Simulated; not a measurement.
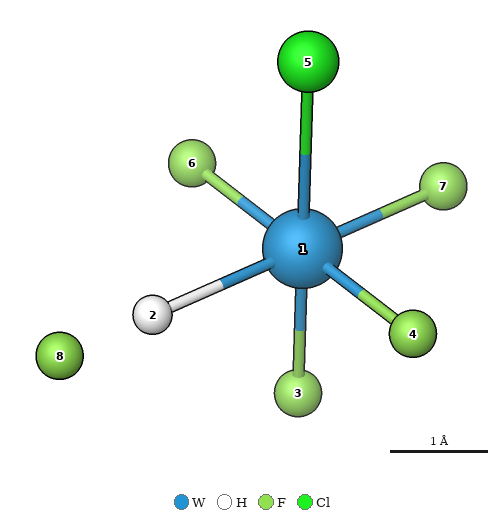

**Figure 1.** The structure as given in the input (ball-and-stick view, seen at an oblique angle; atoms are numbered from 1 in the order of the input). Sticks mark near contacts.

# Run report: WHClF5, geometry relaxation (part 1 of 2)

The run: geometry relaxation of WHClF5, multiplicity 2. Method and program: UHF/def2-SVP.

The input holds or restrains some coordinates. It belongs to a series of runs on one base structure; here: pulled along the bonds that form and break, towards end B. Figures and captions count atoms from 1; the log counts them from 0 in places.

### The program's output
```
The last accepted step is kept in [file] (removed where the run ends without a failure and the disk answers)
Engine: dft, x86_64-unknown-linux-gnu
Functional definition: HF
  exchange = exact_x
  correlation = 0
1272 factors; integrals over basis functions are off by at most 2.8e-4 eV
mean field evaluation 1: about -27825.6911 eV, gradient 5.7e1 eV
mean field evaluation 2: about -27825.6979 eV, gradient 5.7e1 eV
mean field evaluation 4: about -27839.6423 eV, gradient 6.2e0 eV
mean field evaluation 8: about -27840.1596 eV, gradient 7.2e-1 eV
mean field evaluation 16: about -27840.1792 eV, gradient 1.8e-2 eV
mean field evaluation 32: about -27837.3287 eV, gradient 9.3e0 eV
mean field evaluation 64: about -27840.1603 eV, gradient 2.2e0 eV
mean field evaluation 96: about -27840.3946 eV, gradient 5.5e-1 eV
mean field evaluation 128: about -27840.3100 eV, gradient 8.7e-1 eV
mean field evaluation 160: about -27839.9191 eV, gradient 1.1e0 eV
mean field evaluation 192: about -27837.2534 eV, gradient 5.6e0 eV
mean field evaluation 224: about -27836.9748 eV, gradient 1.1e1 eV
mean field evaluation 256: about -27838.5276 eV, gradient 4.7e0 eV
mean field evaluation 288: about -27838.2588 eV, gradient 4.7e0 eV
mean field evaluation 320: about -27837.7527 eV, gradient 1.5e0 eV
mean field evaluation 352: about -27838.0477 eV, gradient 7.2e-1 eV
mean field evaluation 384: about -27840.2097 eV, gradient 2.1e0 eV
mean field evaluation 416: about -27839.6191 eV, gradient 4.9e-1 eV
mean field evaluation 448: about -27837.9838 eV, gradient 1.0e1 eV
mean field evaluation 480: about -27838.6222 eV, gradient 4.3e-1 eV
mean field evaluation 512: about -27837.4378 eV, gradient 2.7e0 eV
mean field evaluation 544: about -27840.1793 eV, gradient 1.8e-2 eV
mean field evaluation 576: about -27836.8759 eV, gradient 5.0e0 eV
mean field -27840.59616339 eV, -1023.1230379708 hartree, gradient 5.4e-6 eV, S^2 1.037893; 6 other end points of the search recorded, 0 dependent functions left out
the calculation of the forces begins
reference -27840.59616339 eV, -1023.1230379708 hartree; 39, 38 occupied and 86, 87 virtual orbitals, 1272 factors
relax step   1: F+E_penalty+E_count = -27840.59616339 eV  Δ(F+E_penalty+E_count) = +0.000e0 eV  max|allowed force component| = 7.237e0 eV/Å  E_restraint = 14.88750000 eV  max|allowed force component, restraints' pulls added| = 4.474e1 eV/Å  Δτ_max = 0.0000 Å  (962 SCF iters, accepted)
  distance H 1 - F 7 = 1.2200 Å
  distance W 0 - H 1 = 1.9700 Å
these checks for a lower state are left out or cut short: starts, cluster_reference, orbital_swaps, neighbouring_geometries, increment
1272 factors; integrals over basis functions are off by at most 3.5e-4 eV
mean field -27842.95981395 eV, -1023.2099005268 hartree, gradient 1.4e-5 eV, S^2 0.756199; 1 other end points of the search recorded, 0 dependent functions left out
[... from here on the field's lines of each further geometry are left out, up to the last ...]
relax step   2: F+E_penalty+E_count = -27842.95981395 eV  Δ(F+E_penalty+E_count) = -2.364e0 eV  max|allowed force component| = 7.082e0 eV/Å  E_restraint = 5.41840704 eV  max|allowed force component, restraints' pulls added| = 2.762e1 eV/Å  Δτ_max = 0.1948 Å  (66 SCF iters, accepted)
relax step   3: F+E_penalty+E_count = -27843.23928923 eV  Δ(F+E_penalty+E_count) = -2.795e-1 eV  max|allowed force component| = 1.101e1 eV/Å  E_restraint = 1.59508220 eV  max|allowed force component, restraints' pulls added| = 1.480e1 eV/Å  Δτ_max = 0.1943 Å  (50 SCF iters, accepted)
relax step   4: F+E_penalty+E_count = -27844.20888988 eV  Δ(F+E_penalty+E_count) = -9.696e-1 eV  max|allowed force component| = 2.103e0 eV/Å  E_restraint = 0.18393474 eV  max|allowed force component, restraints' pulls added| = 2.961e0 eV/Å  Δτ_max = 0.1948 Å  (53 SCF iters, accepted)
relax step   5: F+E_penalty+E_count = -27844.45207067 eV  Δ(F+E_penalty+E_count) = -2.432e-1 eV  max|allowed force component| = 1.349e0 eV/Å  E_restraint = 0.02964175 eV  max|allowed force component, restraints' pulls added| = 2.289e0 eV/Å  Δτ_max = 0.2000 Å  (60 SCF iters, accepted)
relax step   6: F+E_penalty+E_count = -27844.59558526 eV  Δ(F+E_penalty+E_count) = -1.435e-1 eV  max|allowed force component| = 3.314e0 eV/Å  E_restraint = 0.04538572 eV  max|allowed force component, restraints' pulls added| = 3.859e0 eV/Å  Δτ_max = 0.1984 Å  (58 SCF iters, accepted)
relax step   7: F+E_penalty+E_count = -27844.77009745 eV  Δ(F+E_penalty+E_count) = -1.745e-1 eV  max|allowed force component| = 1.998e0 eV/Å  E_restraint = 0.01505817 eV  max|allowed force component, restraints' pulls added| = 1.886e0 eV/Å  Δτ_max = 0.2000 Å  (56 SCF iters, accepted)
relax step   8: F+E_penalty+E_count = -27844.91064192 eV  Δ(F+E_penalty+E_count) = -1.405e-1 eV  max|allowed force component| = 1.234e0 eV/Å  E_restraint = 0.01715601 eV  max|allowed force component, restraints' pulls added| = 1.130e0 eV/Å  Δτ_max = 0.2000 Å  (58 SCF iters, accepted)
relax step   9: F+E_penalty+E_count = -27845.01571575 eV  Δ(F+E_penalty+E_count) = -1.051e-1 eV  max|allowed force component| = 1.880e0 eV/Å  E_restraint = 0.01729841 eV  max|allowed force component, restraints' pulls added| = 2.320e0 eV/Å  Δτ_max = 0.1949 Å  (56 SCF iters, accepted)
relax step  10: F+E_penalty+E_count = -27845.22391503 eV  Δ(F+E_penalty+E_count) = -2.082e-1 eV  max|allowed force component| = 1.079e0 eV/Å  E_restraint = 0.00039047 eV  max|allowed force component, restraints' pulls added| = 1.086e0 eV/Å  Δτ_max = 0.2000 Å  (58 SCF iters, accepted)
relax step  11: F+E_penalty+E_count = -27845.37422686 eV  Δ(F+E_penalty+E_count) = -1.503e-1 eV  max|allowed force component| = 1.537e0 eV/Å  E_restraint = 0.00582568 eV  max|allowed force component, restraints' pulls added| = 1.982e0 eV/Å  Δτ_max = 0.1966 Å  (59 SCF iters, accepted)
relax step  12: F+E_penalty+E_count = -27845.47816021 eV  Δ(F+E_penalty+E_count) = -1.039e-1 eV  max|allowed force component| = 1.700e0 eV/Å  E_restraint = 0.00583116 eV  max|allowed force component, restraints' pulls added| = 2.324e0 eV/Å  Δτ_max = 0.1989 Å  (58 SCF iters, accepted)
relax step  13: F+E_penalty+E_count = -27845.55484356 eV  Δ(F+E_penalty+E_count) = -7.668e-2 eV  max|allowed force component| = 9.646e-1 eV/Å  E_restraint = 0.00253157 eV  max|allowed force component, restraints' pulls added| = 1.131e0 eV/Å  Δτ_max = 0.2000 Å  (59 SCF iters, accepted)
relax step  14: F+E_penalty+E_count = -27845.59015567 eV  Δ(F+E_penalty+E_count) = -3.531e-2 eV  max|allowed force component| = 1.299e0 eV/Å  E_restraint = 0.00153798 eV  max|allowed force component, restraints' pulls added| = 1.202e0 eV/Å  Δτ_max = 0.1816 Å  (55 SCF iters, accepted)
relax step  15: F+E_penalty+E_count = -27845.61974328 eV  Δ(F+E_penalty+E_count) = -2.959e-2 eV  max|allowed force component| = 8.939e-1 eV/Å  E_restraint = 0.00119011 eV  max|allowed force component, restraints' pulls added| = 1.094e0 eV/Å  Δτ_max = 0.1836 Å  (58 SCF iters, accepted)
relax step  16: F+E_penalty+E_count = -27845.64866903 eV  Δ(F+E_penalty+E_count) = -2.893e-2 eV  max|allowed force component| = 5.177e-1 eV/Å  E_restraint = 0.00324757 eV  max|allowed force component, restraints' pulls added| = 8.885e-1 eV/Å  Δτ_max = 0.0749 Å  (59 SCF iters, accepted)
relax step  17: F+E_penalty+E_count = -27845.65896023 eV  Δ(F+E_penalty+E_count) = -1.029e-2 eV  max|allowed force component| = 2.042e-1 eV/Å  E_restraint = 0.00065503 eV  max|allowed force component, restraints' pulls added| = 1.765e-1 eV/Å  Δτ_max = 0.0358 Å  (62 SCF iters, accepted)
the calculation of the forces begins
reference -27845.66057304 eV, -1023.3091515926 hartree; 39, 38 occupied and 86, 87 virtual orbitals, 1272 factors
relax step  18: F+E_penalty+E_count = -27845.66057304 eV  Δ(F+E_penalty+E_count) = -1.613e-3 eV  max|allowed force component| = 1.559e-1 eV/Å  E_restraint = 0.00035700 eV  max|allowed force component, restraints' pulls added| = 1.378e-2 eV/Å  Δτ_max = 0.0161 Å  (53 SCF iters, accepted)
  distance H 1 - F 7 = 0.9166 Å
  distance W 0 - H 1 = 2.9165 Å
1272 factors; integrals over basis functions are off by at most 2.5e-4 eV
mean field evaluation 768: about -27845.4963 eV, gradient 5.2e-1 eV
mean field evaluation 800: about -27844.5539 eV, gradient 3.9e0 eV
mean field evaluation 832: about -27839.5281 eV, gradient 1.4e1 eV
mean field evaluation 864: about -27838.4458 eV, gradient 4.3e1 eV
```

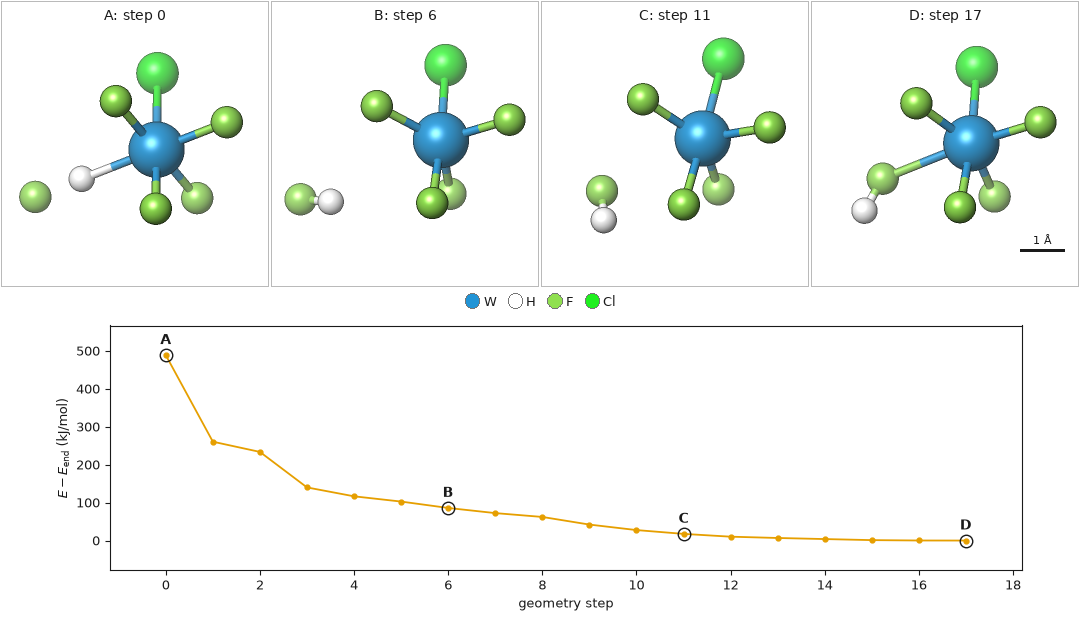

**Figure 2.** Frames of the restrained relaxation (ball-and-stick view, seen at a tilt) above the curves, on which the letters mark them (the first geometry is step 0 here and step 1 in the log).

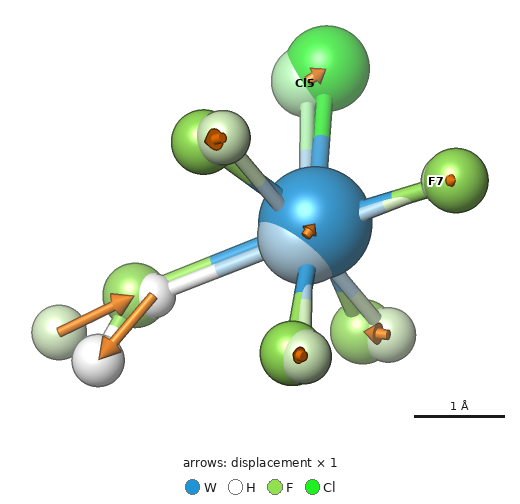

**Figure 3.** Start (faint) and end (solid) with the displacements as orange arrows, at true length (ball-and-stick view, seen at a tilt). The two geometries are laid on each other by the best rigid fit. Over 17 geometry steps the energy falls by 488.6 kJ/mol. Largest force component: 7.2 eV/Å at the start, 0.16 eV/Å at the end. F8 moves most after the best rigid fit: 0.99 Å. By element the largest moves are F 0.99 Å, H 0.98 Å, Cl 0.26 Å, W 0.19 Å. Among the contacts that change: W1–H2 1.970 → 2.917 Å, W1–F8 3.190 → 2.331 Å, H2–F8 1.220 → 0.917 Å, W1–Cl5 2.390 → 2.329 Å. New bonds form: H2–F8 (1.22 → 0.92 Å), W1–F8 (3.19 → 2.33 Å). Bonds break: W1–H2 (1.97 → 2.92 Å). Among the angles that change: F4–W1–F6 180.0° → 153.7°, F4–W1–F7 90.0° → 103.0°, F3–W1–Cl5 180.0° → 174.6°. (Atoms are counted from 1 in the order of the input.)

```
mean field -27845.66057304 eV, -1023.3091515926 hartree, gradient 1.6e-5 eV, S^2 0.755648; 3 other end points of the search recorded, 0 dependent functions left out
the calculation of the forces begins
reference -27845.66057304 eV, -1023.3091515926 hartree; 39, 38 occupied and 86, 87 virtual orbitals, 1272 factors
Total energy: -27845.66057304 eV, -1023.3091515926 hartree
Atom 0 at    -0.130108    -0.000475    -0.124767 Å, force     0.020379     0.000555     0.114998 eV/Å
Atom 1 at     0.613840     0.002744     2.695262 Å, force    -0.120441    -0.000822    -0.155948 eV/Å
Atom 2 at     1.735253    -0.001144     0.199698 Å, force     0.010506     0.000285    -0.011987 eV/Å
Atom 3 at    -0.124446     1.778282     0.291535 Å, force    -0.002773    -0.005489    -0.003647 eV/Å
Atom 4 at    -2.452374    -0.000219    -0.305836 Å, force     0.005175     0.000397    -0.011083 eV/Å
Atom 5 at    -0.125426    -1.779448     0.290213 Å, force    -0.002362     0.005192    -0.003936 eV/Å
Atom 6 at     0.104719     0.001210    -1.942449 Å, force    -0.004125    -0.000650     0.005247 eV/Å
Atom 7 at    -0.161457    -0.000951     2.206344 Å, force     0.093642     0.000532     0.066356 eV/Å
Dipole moment:     0.281444     0.001064     0.822727 e Å
```

### Trajectory as extended XYZ (Å, eV, eV/Å), 18 frames, from step=1 to step=18
```
8
Properties=species:S:1:pos:R:3:forces:R:3 step=1 energy=-27840.59616
W     0.0000    0.0000    0.0000   -1.9838   0.0000  -6.0928
H     0.0000    0.0000    1.9700   -0.0876   0.0000   7.2369
F     1.8500    0.0000    0.0000    0.6622   0.0000   0.5783
F     0.0000    1.8500    0.0000    0.1031  -0.9818   0.9406
Cl   -2.3900    0.0000    0.0000    1.0148   0.0000   0.5667
F     0.0000   -1.8500    0.0000    0.1031   0.9818   0.9406
F     0.0000    0.0000   -1.8500    0.1413   0.0000   1.0732
F     0.0000    0.0000    3.1900    0.0469   0.0000  -5.2434
8
Properties=species:S:1:pos:R:3:forces:R:3 step=2 energy=-27842.95981
W    -0.0123    0.0000   -0.1611   -1.2621   0.0000   1.6087
H    -0.0009    0.0000    2.1648   -0.0222   0.0000   7.0821
F     1.8515    0.0000    0.0029    0.0917   0.0000   0.1660
F     0.0006    1.8431    0.0039    0.0674  -0.9768   0.6461
Cl   -2.3822    0.0000    0.0038    0.8348   0.0000   0.1724
F     0.0006   -1.8431    0.0039    0.0674   0.9768   0.6461
F     0.0023    0.0000   -1.8835    0.1995   0.0000  -4.4590
F     0.0005    0.0000    3.1752    0.0235   0.0000  -5.8623
8
Properties=species:S:1:pos:R:3:forces:R:3 step=3 energy=-27843.23929
W    -0.0255    0.0000   -0.2603   -0.5530   0.0000   4.3667
H     0.0023    0.0000    2.3590    0.0422   0.0000 -10.3082
F     1.8461    0.0000    0.0008   -0.3339   0.0000  -0.1472
F     0.0011    1.8293    0.0121    0.0179  -0.9760   0.3826
Cl   -2.3715    0.0000    0.0020    0.5930   0.0000  -0.0631
F     0.0011   -1.8293    0.0121    0.0179   0.9760   0.3826
F     0.0060    0.0000   -1.9682    0.2364   0.0000  -5.6192
F     0.0004    0.0000    3.1524   -0.0206   0.0000  11.0057
8
Properties=species:S:1:pos:R:3:forces:R:3 step=4 energy=-27844.20889
W    -0.0399    0.0000   -0.3593   -0.0783   0.0000   1.5796
H     0.0073    0.0000    2.4525    0.0439   0.0000   0.4862
F     1.8217    0.0000   -0.0210   -0.2826   0.0000  -0.3356
F    -0.0009    1.7983    0.0163   -0.0322  -0.6800   0.2481
Cl   -2.3496    0.0000   -0.0093    0.2147   0.0000  -0.1794
F    -0.0009   -1.7983    0.0163   -0.0322   0.6800   0.2481
F     0.0215    0.0000   -2.1326    0.1809   0.0000  -2.1026
F     0.0010    0.0000    3.3472   -0.0143   0.0000   0.0556
```

The run behind this (8 atoms in its input) took 5.1 min of wall time on 4 threads of AMD EPYC 7571, with a peak memory of 0.55 GiB. Launch command: `dft run input.yaml --threads 4 --pin off --max-ram 5120MiB --backend cpu --events-out ev --progress --plain --runs-dir out`. The host was shared with other jobs. The program was a development build.
